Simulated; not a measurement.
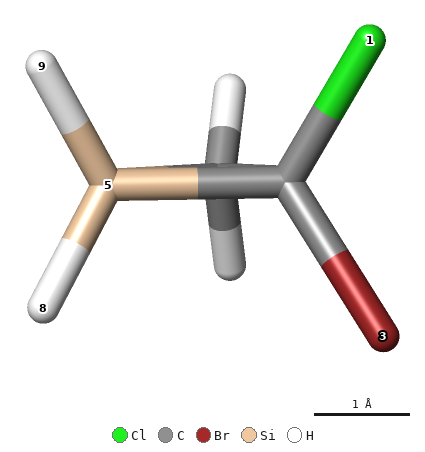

Starting structure of C2H4BrClSi. The picture is a stick view, seen at a tilt.

The start comes from PBE-D4/def2-SVP.

Method: RKS PBE0-D4/def2-TZVP.

The input:
```yaml
crystal:
  periodic: [false, false, false]
  atoms:
    - {symbol: Cl, position_ang: [1.294951, -1.973237, -0.366753]}
    - {symbol: C, position_ang: [0.136910, -0.637200, -0.579711]}
    - {symbol: Br, position_ang: [-0.783067, -0.687166, -2.301773]}
    - {symbol: C, position_ang: [0.643319, 0.741987, -0.145466]}
    - {symbol: Si, position_ang: [-0.754288, 0.060962, 0.933051]}
    - {symbol: H, position_ang: [0.420091, 1.575739, -0.832965]}
    - {symbol: H, position_ang: [1.675966, 0.765905, 0.244465]}
    - {symbol: H, position_ang: [-2.127521, 0.619592, 0.762972]}
    - {symbol: H, position_ang: [-0.417861, -0.512883, 2.268880]}
basis:
  gaussian: {orbitals: def2-TZVP}
hamiltonian: {xc: pbe0, dispersion: d4}
relax: {f_tol: 0.005, max_steps: 150}
```

Run as
```bash
dft run in.yaml --threads 4 --pin off --events-out ev --progress --plain --max-ram 10444MiB
```

### Where does the relaxation end?

Br3 moves most after the best rigid fit: 0.045 Å. Largest moves by element: Br 0.045 Å, H 0.040 Å, Cl 0.032 Å, Si 0.023 Å, C 0.016 Å. Among the contacts that change: C2–Si5 1.889 → 1.858 Å, Cl1–C2 1.781 → 1.754 Å, C2–Br3 1.953 → 1.926 Å, C4–H6 1.103 → 1.085 Å. After 7 accepted moves (8 points after the start) the energy has fallen by 0.050 eV. Largest force component: 0.58 eV/Å at the start, 0.0038 eV/Å at the end. The line search rejected the trial step at point 7 of the run, counted from 0.

The structure at the end:

```xyz
9

Cl    1.2814   -1.9485   -0.3809
C     0.1312   -0.6372   -0.5650
Br   -0.7848   -0.6726   -2.2591
C     0.6364    0.7415   -0.1387
Si   -0.7395    0.0691    0.9171
H     0.4365    1.5513   -0.8325
H     1.6479    0.7536    0.2553
H    -2.1089    0.5889    0.7450
H    -0.4117   -0.4926    2.2415
```

Cost: a run of the PBE0-D4/def2-TZVP relaxation behind this (9 atoms in its input) took 28 s on 4 threads of Intel Xeon 6975P-C. The host was shared with other jobs. The program was a development build.
